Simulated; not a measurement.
# H$_{5}$NSi: what the fields show

The calculation's input:

```
crystal:
  periodic: [false, false, false]
  atoms:
    - { symbol: Si, position_ang: [-0.563352, -0.316398, 0.199878] }
    - { symbol: H, position_ang: [0.22595, -0.608768, 1.367673] }
    - { symbol: "N", position_ang: [0.742773, 0.503456, -0.484106] }
    - { symbol: H, position_ang: [1.44313, 0.427609, 0.229818] }
    - { symbol: H, position_ang: [-1.766386, 0.488091, 0.501219] }
    - { symbol: H, position_ang: [-1.032347, -1.519986, -0.518051] }
    - { symbol: H, position_ang: [0.950232, 1.026194, -1.29643] }
basis:
  gaussian: { orbitals: def2-TZVP }
hamiltonian:
  xc: hf
relax:
  f_tol: 0.03
  max_steps: 50
output:
  orbitals: {}
```

Launched as:

```sh
dft run input.yaml --threads 2 --pin off --max-ram 3072MiB --backend cpu --events-out ev --progress --plain --runs-dir out
```

The fields are those of the run's last geometry, not of the input's.

These are results of RHF/def2-TZVP, not measurements.

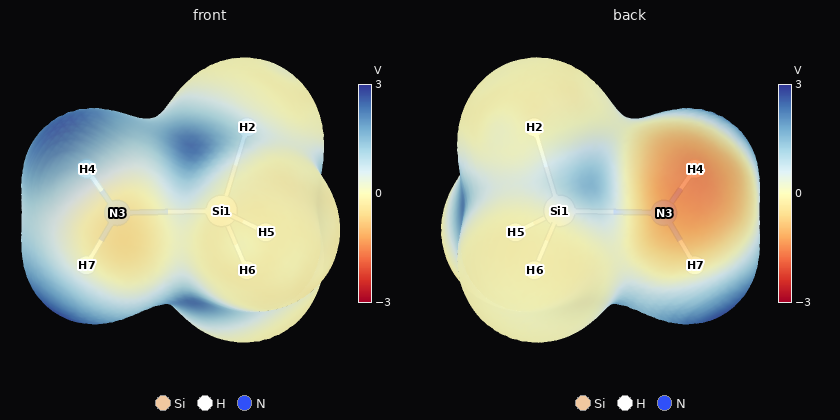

Figure 1. The molecular electrostatic potential painted on the density surface at 0.004 e/bohr³, seen from the front and from behind; the colour scale runs from red (negative) to blue (positive).

### Describe the electrostatic potential map.

The most negative region (about −1.5 V) lies over N3, the most positive (about +2.6 V) over H4 and H7. N3 is a likely acceptor of a hydrogen bond.

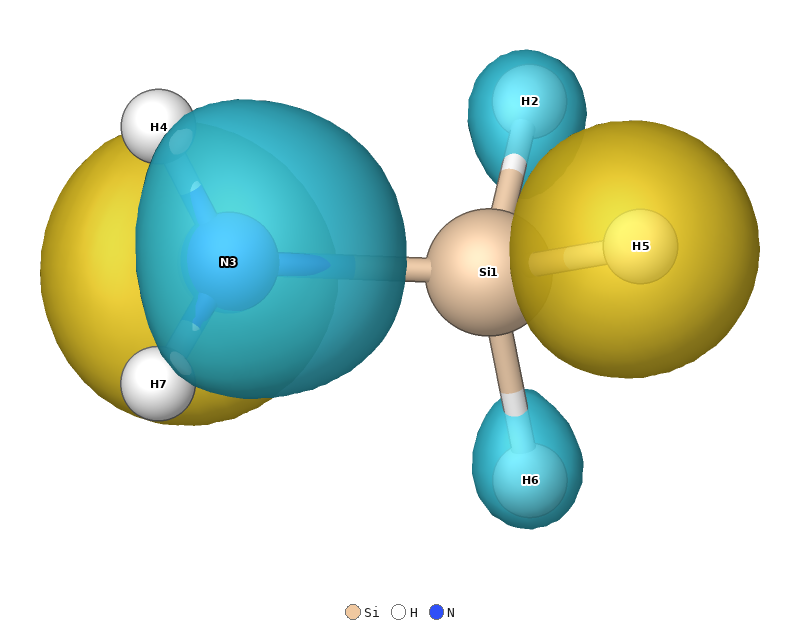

Figure 2. The HOMO at ±0.15 Å⁻³ᐟ² (yellow and cyan are the two phases), seen at a tilt.

### What is the character of this orbital?

It lies mainly on N3 (about 55 %), Si1 (about 15 %) and H5 (about 15 %). Its energy is −10.85 eV.

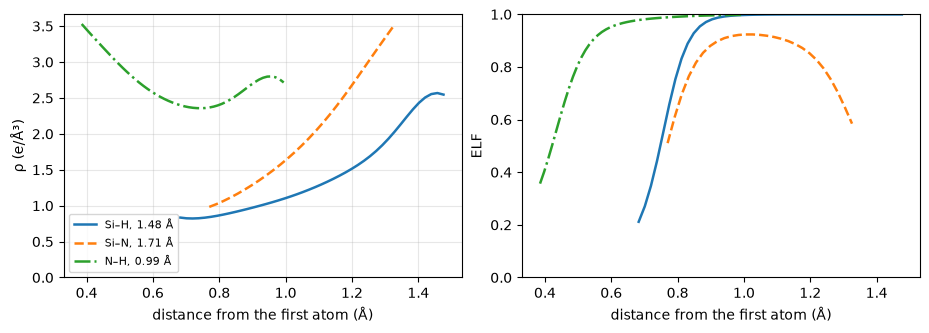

Figure 3. Electron density and ELF along straight lines between neighbouring atoms. The curves leave out the atomic cores.

### Compare the contacts.

Si–H (1.48 Å): ρ at the midpoint is about 0.82 e/Å³; the ELF climbs to about 1 towards the hydrogen, as it does in any bond to H.
Si–N (1.71 Å): ρ is about 1.2 e/Å³ halfway; the ELF peaks at about 0.90 between the atoms; a shared but strongly polarised pair.
N–H (0.99 Å): the density is about 3 e/Å³ at the midpoint; the ELF climbs to about 1 towards the hydrogen: a covalent bond by its length.

Cost: the run behind this (7 atoms in its input) took 4.2 s (wall time) on 2 threads of Intel Xeon 6975P-C (Granite Rapids), with a peak memory of 0.16 GiB. The host was shared, and the program was a development build.
